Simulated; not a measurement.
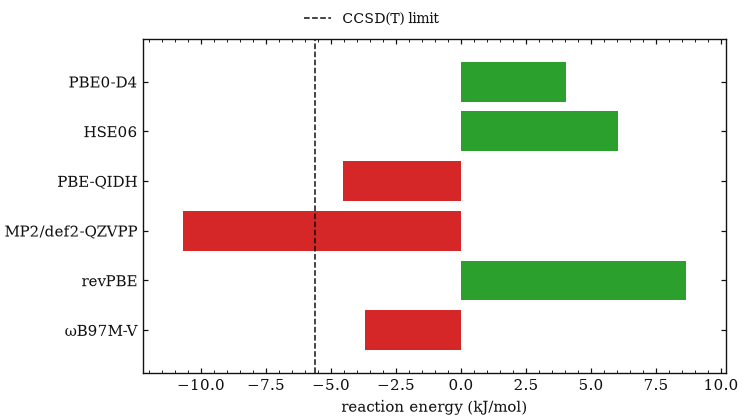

Electronic reaction energy of ZnInH₃O ([OH][InH][ZnH]) + CH₆OSi (C[SiH2]O) → CH₆OSiZn (C[SiH2][O][ZnH]) + InH₃O ([OH][InH2]) (SMILES in brackets) at several levels (functionals in def2-TZVPP unless a basis is named), isolated molecules at PBE0-D4 triple-zeta geometries, minima by their frequencies, no zero-point or thermal terms. The line is frozen-core CCSD(T) at the basis limit (MP2 extrapolated from triple and quadruple zeta, plus CCSD(T) less MP2 in a smaller set). Choice of cores on heavy atoms: Zn/Cu 3s3p. PBE-QIDH holds a correlation term that converges slowly with the basis, so part of the distance to the limit is basis error. No dispersion term is added to HSE06, PBE-QIDH and revPBE. The distance of MP2/def2-QZVPP to the limit includes basis error. Core potentials past Kr. The limit lies 6.1 kJ/mol from CCSD(T)/def2-TZVPP, so the line itself is uncertain by a part of that.

Q: What range do the values span, the line included?

A: From −10.7 kJ/mol (MP2/def2-QZVPP) to 8.6 kJ/mol (revPBE).

Q: Give the values.

A:
```csv
level,kJ/mol,less CCSD(T) limit
PBE0-D4,4.0,9.7
HSE06,6.0,11.7
PBE-QIDH,−4.6,1.1
MP2/def2-QZVPP,−10.7,−5.1
revPBE,8.6,14.3
ωB97M-V,−3.7,1.9
CCSD(T) limit,−5.6,0.0
```

Caveats: no scalar relativity up to krypton; outer-core shells are correlated without core-valence functions, which makes the correlated values less sure; spin-orbit coupling is left out, and with In it can shift these values; one conformer of each flexible molecule.
